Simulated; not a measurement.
**ClF2Sb: rigid scan of one bond length**

A script is to give a rigid scan of one bond length; the system is ClF2Sb.

Computed with an electronic-structure code, driven from Python. Level of theory: CAM-B3LYP/def2-SVP.

## (1) Starting point

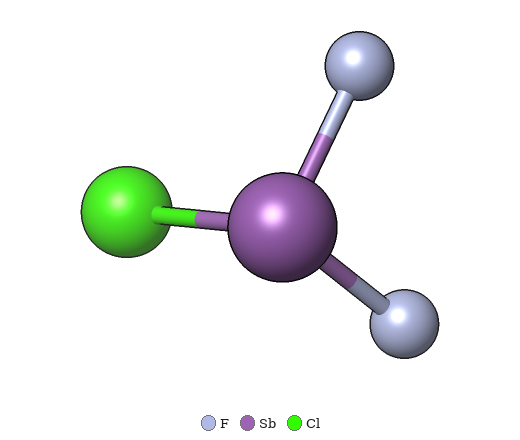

The starting structure, viewed from a chosen angle; fluorine light blue, antimony purple, chlorine green.

The script holds or builds the structure itself.

## (2) The script

run_scan.py reads:

```python
"""Stretching a bond of ClF2Sb, the rest held rigid."""

import dft as az
from ase import Atoms
import matplotlib.pyplot as plt
import numpy as np

BASIS_SET = "def2-SVP"
XC = "cam_b3lyp"

atoms = Atoms(["F", "Sb", "F", "Cl"], positions=[
    [-0.7863, -0.4538, 1.4515],
    [0.3937, 0.7164, 0.3448],
    [1.4135, -0.8797, -0.2392],
    [-0.9653, 0.5568, -1.5773],
])
geometry = az.Crystal.molecule_from_ase(atoms)

symbols = [site.symbol for site in geometry.cartesian_sites]
start = np.array([site.position_ang for site in geometry.cartesian_sites])
axis = (start[0] - start[1]) / np.linalg.norm(start[0] - start[1])
moving = [0]
lengths, energies = [1.7, 1.84, 2.0, 2.2, 2.5, 2.99, 3.59, 4.39], []
for length in lengths:
    xyz = start.copy()
    xyz[moving] += (length - np.linalg.norm(start[0] - start[1])) * axis
    point = az.Crystal.molecule()
    for symbol, place in zip(symbols, xyz):
        point = point.atom(symbol, place.tolist())
    calc = (
        point.calculation()
        .basis(gaussian=BASIS_SET)
        .functional(XC)
        .spin("collinear")
    )
    report = calc.run(threads=1).report
    energies.append(report["free_energy_ev"])
    print(f"r = {length:6.3f} A  E = {energies[-1]:.5f} eV  <S^2> = {abs(report['mean_field']['state']['spin_squared']):.3f}")

print("energy above the lowest point (eV):", [round(e - min(energies), 3) for e in energies])
plt.figure(figsize=(4.5, 3))
plt.plot(lengths, np.array(energies) - min(energies), "o-")
plt.xlabel("bond length (A)")
plt.ylabel("E - E(min) (eV)")
plt.tight_layout()
plt.savefig("scan.png", dpi=100)
```

## (3) What the engine is handed

The package turns the script's settings into the engine's input (first run):

```yaml
crystal:
  periodic: [false, false, false]
  atoms:
    - { symbol: F, position_ang: [-0.6109901891142382, -0.2799461519504081, 1.2870801968582435] }
    - { symbol: Sb, position_ang: [0.3937, 0.7164, 0.3448] }
    - { symbol: F, position_ang: [1.4135, -0.8797, -0.2392] }
    - { symbol: Cl, position_ang: [-0.9653, 0.5568, -1.5773] }
basis:
  gaussian:
    orbitals: def2-SVP
hamiltonian:
  xc: cam_b3lyp
magnetization:
  spin_polarized: true
```

## (4) The run

The run is started by

```console
> python run_scan.py
```

Output:

```text
r =  1.700 A  E = -24485.72519 eV  <S^2> = 0.000
r =  1.840 A  E = -24486.53174 eV  <S^2> = 0.000
r =  2.000 A  E = -24486.52760 eV  <S^2> = 0.000
r =  2.200 A  E = -24485.91315 eV  <S^2> = 0.000
r =  2.500 A  E = -24484.67279 eV  <S^2> = 0.000
r =  2.990 A  E = -24483.10553 eV  <S^2> = 0.433
r =  3.590 A  E = -24482.34936 eV  <S^2> = 0.776
r =  4.390 A  E = -24482.05599 eV  <S^2> = 0.950
energy above the lowest point (eV): [0.807, 0.0, 0.004, 0.619, 1.859, 3.426, 4.182, 4.476]
```

It took 74 s on 1 thread of Arm Neoverse V1, shared host; peak memory 0.35 GiB.

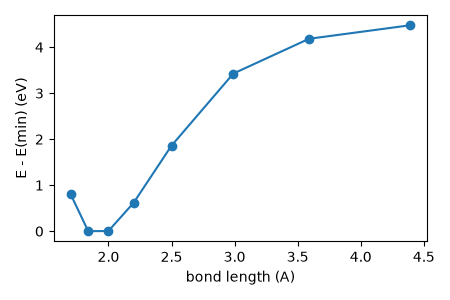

scan.png, as the script drew it.

## (5) What changed from run to run

The engine's inputs for some of the other runs:

Run 3, against run 1:

```diff
@@ -4 +4 @@
-    - { symbol: F, position_ang: [-0.6109901891142382, -0.2799461519504081, 1.2870801968582435] }
+    - { symbol: F, position_ang: [-0.7882884577814567, -0.45577194347106836, 1.4533649374802866] }
```

Run 6, against run 1:

```diff
@@ -4 +4 @@
-    - { symbol: F, position_ang: [-0.6109901891142382, -0.2799461519504081, 1.2870801968582435] }
+    - { symbol: F, position_ang: [-1.373372744383278, -1.0359970554892473, 2.0021045815330285] }
```

Run 8, against run 1:

```diff
@@ -4 +4 @@
-    - { symbol: F, position_ang: [-0.6109901891142382, -0.2799461519504081, 1.2870801968582435] }
+    - { symbol: F, position_ang: [-2.200764664830298, -1.8565174159189948, 2.778100037769229] }
```

Lines on the test bed's own set-up are left out of the output.

## (6) The engine's runs

The 8 runs, in the order started:

| run | distance (Å) | energy from run 2 (eV) | <S²> | SCF cycles | CPU time (s) |
| --- | --- | --- | --- | --- | --- |
| 1 | 1.70 | 0.8066 | 0.00 | 17 | 4 |
| 2 | 1.84 | 0.0000 | 0.00 | 17 | 3.9 |
| 3 | 2.00 | 0.0041 | 0.00 | 18 | 3.9 |
| 4 | 2.20 | 0.6186 | 0.00 | 17 | 3.9 |
| 5 | 2.50 | 1.8590 | 0.00 | 29 | 5.8 |
| 6 | 2.99 | 3.4262 | 0.43 | 54 | 13 |
| 7 | 3.59 | 4.1824 | 0.78 | 76 | 17 |
| 8 | 4.39 | 4.4758 | 0.95 | 91 | 22 |

## (7) Summary of results

| quantity | value |
| --- | --- |
| runs compared | 8 |
| range of energy | 4.476 eV |
| lowest point, distance (Å) | 1.84 |

What this shows: The lowest point, at 1.84, lies inside the range. The ends stand 0.807 and 4.48 eV above it. The distance scanned is the script's pair 1, 0. <S²> moves from 0.00 to 0.95: along the scan the mean field breaks spin symmetry. The dearest, run 8 (distance 4.39), took some 5.7 times as long as run 3 (distance 2.00). Notes:
- The rest of the molecule is held rigid at a force-field or estimated start geometry, and the basis set is modest; single-reference methods fail as a bond breaks.
- def2 sets replace the cores of elements past krypton by effective core potentials.
